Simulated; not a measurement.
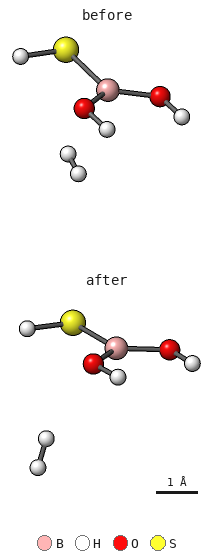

The structure of BH5SO2 before (top) and after (bottom) a relaxation, at one scale.

A ball-and-stick model, seen at a tilt.

The run was meant to prepare an end point of a later path (reaction) calculation, from a guessed geometry; whether the relaxed structure still is that end point isn't judged here.

Theory: RKS PBE0/def2-SVP.

Input file:
```yaml
crystal:
  periodic: [false, false, false]
  atoms:
    - { symbol: B, position_ang: [-0.067675, 0.579461, -0.137541] }
    - { symbol: H, position_ang: [-0.040575, -0.490235, 2.011342] }
    - { symbol: O, position_ang: [1.157514, 0.006106, -0.286837] }
    - { symbol: H, position_ang: [1.152869, -0.879311, -0.664025] }
    - { symbol: O, position_ang: [-1.259716, 0.049836, -0.517473] }
    - { symbol: H, position_ang: [-1.220833, -0.825272, -0.913395] }
    - { symbol: S, position_ang: [-0.14168, 2.289348, 0.604653] }
    - { symbol: H, position_ang: [1.184801, 2.338911, 0.849538] }
    - { symbol: H, position_ang: [-0.184405, 0.197755, 2.160438] }
basis:
  gaussian: { orbitals: def2-SVP }
hamiltonian:
  xc: pbe0
relax:
  f_tol: 0.03
  max_steps: 50
output:
  orbitals: {}
```

Command:
```bash
dft run input.yaml --threads 2 --pin off --max-ram 3072MiB --backend cpu --events-out ev --progress --plain --runs-dir out
```

Summarise the run.

H2 moves most after the best rigid fit: 1.69 Å. By element the largest moves are H 1.69 Å, O 0.49 Å, B 0.36 Å, S 0.28 Å. Some distances before and after: H2–H9 0.719 → 0.763 Å, B1–S7 1.865 → 1.825 Å. After 18 accepted moves (19 points after the start) the energy has fallen by 5.05 kcal/mol. Largest force component: 1.8 eV/Å at the start, 0.0082 eV/Å at the end. The line search rejected the trial step at point 5 of the run, counted from 0. The forces were under the threshold at step 7 (counted from 0), but the run went on from there.

Limits of the set-up: the start holds two separate molecules, 2.3 Å apart at their closest, whose relative position is a soft coordinate and is computed without a dispersion correction.

The PBE0/def2-SVP relaxation behind this (9 atoms in its input) needed 30 s on 2 threads of Arm Neoverse V2, with a peak memory of 0.16 GiB. The host was shared with other jobs. The program was a development build.
